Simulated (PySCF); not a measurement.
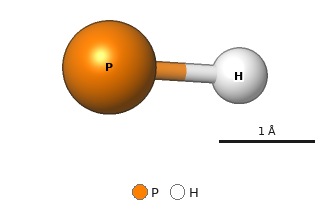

The structure as given in the input (ball-and-stick view, seen at a tilt).

## Geometry relaxation of PH

System: PH, multiplicity 3.
Method: PBE0/def2-TZVP, UKS, dispersion D4 (PySCF 2.14.0).

The atoms were displaced at random from an optimised geometry.

**The program's output**
```
#|     Arguments passed to driver run_optimizer():      |#
customengine              <pyscf.geomopt.geometric_solver.PySCFEngine object>
maxiter                   100
----------------------------------------------------------
Custom engine selected.
Bonds will be generated from interatomic distances less than 1.20 times sum of covalent radii
6 internal coordinates being used (instead of 6 Cartesians)
Internal coordinate system (atoms numbered from 1):
Distance 1-2
Translation-X 1-2
Translation-Y 1-2
Translation-Z 1-2
Rotation-A 1-2
Rotation-B 1-2
Rotation-C 1-2
<class 'geometric.internal.Distance'> : 1
<class 'geometric.internal.TranslationX'> : 1
<class 'geometric.internal.TranslationY'> : 1
<class 'geometric.internal.TranslationZ'> : 1
<class 'geometric.internal.RotationA'> : 1
<class 'geometric.internal.RotationB'> : 1
<class 'geometric.internal.RotationC'> : 1
> ===== Optimization Info: ====
> Job type: Energy minimization
> Maximum number of optimization cycles: 100
> Initial / maximum trust radius (Angstrom): 0.100 / 0.300
> Convergence Criteria:
> Will converge when all 5 criteria are reached:
>  |Delta-E| < 1.00e-06
>  RMS-Grad  < 3.00e-04
>  Max-Grad  < 4.50e-04
>  RMS-Disp  < 1.20e-03
>  Max-Disp  < 1.80e-03
> === End Optimization Info ===

Geometry optimization cycle 1
Cartesian coordinates (Angstrom)
 Atom        New coordinates             dX        dY        dZ
   P   0.016202  -0.065898   0.004094    0.000000  0.000000  0.000000
   H  -0.064778  -0.006215   1.454535    0.000000  0.000000  0.000000

WARN: Mole.unit (angstrom) is changed to Bohr

WARN: HOMO -0.202376369967875 >= LUMO -0.202376381819709

converged SCF energy = -341.753816828576  <S^2> = 2.0092363  2S+1 = 3.0061512
--------------- DFUKS_Scanner gradients ---------------
         x                y                z
0 P     0.0005259956    -0.0003875274    -0.0094244630
1 H    -0.0005261700     0.0003877938     0.0094243485
----------------------------------------------
cycle 1: E = -341.753816829  dE = -341.754  norm(grad) = 0.0133601
Step    0 : Gradient = 9.447e-03/9.447e-03 (rms/max) Energy = -341.7538168286
Hessian Eigenvalues: 5.00000e-02 5.00000e-02 5.00000e-02 ... 5.00000e-02 5.00000e-02 1.90615e-01

Geometry optimization cycle 2
Cartesian coordinates (Angstrom)
 Atom        New coordinates             dX        dY        dZ
   P   0.015476  -0.065366   0.017177   -0.000726  0.000532  0.013083
   H  -0.064048  -0.006753   1.441454    0.000730 -0.000538 -0.013081
converged SCF energy = -341.754049479854  <S^2> = 2.0092516  2S+1 = 3.0061614
--------------- DFUKS_Scanner gradients ---------------
         x                y                z
0 P    -0.0000148262     0.0000110187     0.0002628804
1 H     0.0000146769    -0.0000108147    -0.0002628104
----------------------------------------------
cycle 2: E = -341.75404948  dE = -0.000232651  norm(grad) = 0.000372625
Step    1 : Displace = 1.311e-02/1.311e-02 (rms/max) Trust = 1.000e-01 (=) Grad = 2.635e-04/2.635e-04 (rms/max) E (change) = -341.7540494799 (-2.327e-04) Quality = 0.994
Hessian Eigenvalues: 5.00000e-02 5.00000e-02 5.00000e-02 ... 5.00000e-02 5.00000e-02 1.95931e-01

Geometry optimization cycle 3
Cartesian coordinates (Angstrom)
 Atom        New coordinates             dX        dY        dZ
   P   0.015499  -0.065385   0.016822    0.000023 -0.000019 -0.000356
   H  -0.064068  -0.006738   1.441808   -0.000020  0.000015  0.000354
converged SCF energy = -341.754049645511  <S^2> = 2.0092517  2S+1 = 3.0061615
--------------- DFUKS_Scanner gradients ---------------
         x                y                z
0 P     0.0000007922    -0.0000004934    -0.0000167962
1 H    -0.0000009426     0.0000006999     0.0000168600
----------------------------------------------
cycle 3: E = -341.754049646  dE = -1.65657e-07  norm(grad) = 2.38458e-05
```

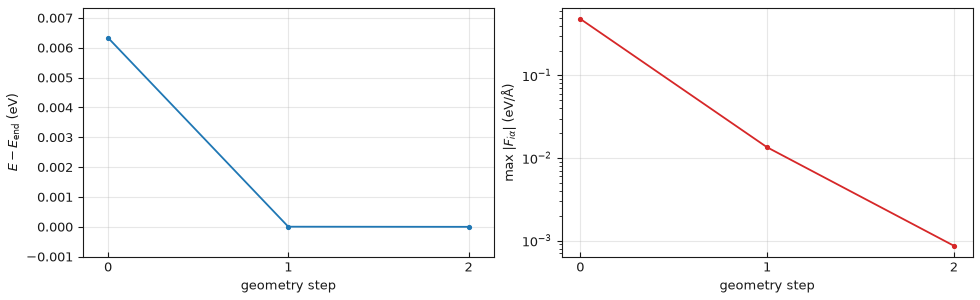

Progress of the relaxation, step by step (steps are counted from 0). Over 2 geometry steps the energy falls by 0.006 eV. Largest force component: 0.48 eV/Å at the start, 0.00087 eV/Å at the end. The largest moves after the best rigid fit, 0.013 Å, are those of P1 and H2. By element the largest moves are P 0.013 Å, H 0.013 Å. Among the contacts that change: P1–H2 1.454 → 1.428 Å. (Atoms are counted from 1 in the order of the input.)

```
Step    2 : Displace = 3.558e-04/3.558e-04 (rms/max) Trust = 1.414e-01 (+) Grad = 1.686e-05/1.690e-05 (rms/max) E (change) = -341.7540496455 (-1.657e-07) Quality = 0.935
Hessian Eigenvalues: 5.00000e-02 5.00000e-02 5.00000e-02 ... 5.00000e-02 5.00000e-02 1.95931e-01
Converged! =D

converged: True
P           0.01549866       -0.06538459        0.01682178
H          -0.06406789       -0.00673825        1.44180821

WARN: HOMO -0.202989021129434 >= LUMO -0.202989032975492

converged SCF energy = -341.754049645511  <S^2> = 2.0092517  2S+1 = 3.0061614
E = -341.7540496455 Eh
```

**Trajectory as extended XYZ (Å, eV, eV/Å), 3 frames, from step=0 to step=2**
```
2
Properties=species:S:1:pos:R:3:forces:R:3 step=0 energy=-9299.59511
P     0.0162   -0.0659    0.0041   -0.0270   0.0199   0.4846
H    -0.0648   -0.0062    1.4545    0.0271  -0.0199  -0.4846
2
Properties=species:S:1:pos:R:3:forces:R:3 step=1 energy=-9299.60144
P     0.0155   -0.0654    0.0172    0.0008  -0.0006  -0.0135
H    -0.0640   -0.0068    1.4415   -0.0008   0.0006   0.0135
2
Properties=species:S:1:pos:R:3:forces:R:3 step=2 energy=-9299.60145
P     0.0155   -0.0654    0.0168    0.0000   0.0000   0.0009
H    -0.0641   -0.0067    1.4418    0.0000   0.0000  -0.0009
```

The run was set up as follows.

**Input file (job.py)**
```python
from pyscf import gto, dft
from pyscf.geomopt.geometric_solver import kernel as optimise

system = gto.M(
    atom='start.xyz',
    spin=2,
    basis='def2-tzvp',
    max_memory=1860,
    verbose=3,
)

ks = dft.UKS(system)
ks.xc = 'pbe0'
ks = ks.density_fit(auxbasis='def2-universal-jkfit')
ks.conv_tol = 1e-09
ks.disp = 'd4'
ks.max_cycle = 100
ks.grids.level = 4
converged, mol_eq = optimise(ks, maxsteps=100)
print('converged:', converged)
print(mol_eq.tostring())

ks.reset(mol_eq)
system = mol_eq
ks.kernel()
energy = ks.e_tot
print('E = %.10f Eh' % energy)
```

**File start.xyz**
```
2
HP
P      0.016202    -0.065898     0.004094
H     -0.064778    -0.006215     1.454535
```

Launched with:
```bash
OMP_NUM_THREADS=1 python job.py
```

**Results in brief**

| quantity | value |
| --- | --- |
| outcome | converged |
| total energy | −341.754050 hartree |
| dispersion energy | −0.000199 hartree |
| basis functions | 43 |
| ⟨S²⟩ | 2.009 |
| dipole moment | 0.50 D |
| hardware | 1 thread of Arm Neoverse V1, 24 GiB of memory available, shared host |
| wall time | 8.1 s |
| peak memory | 0.37 GiB |
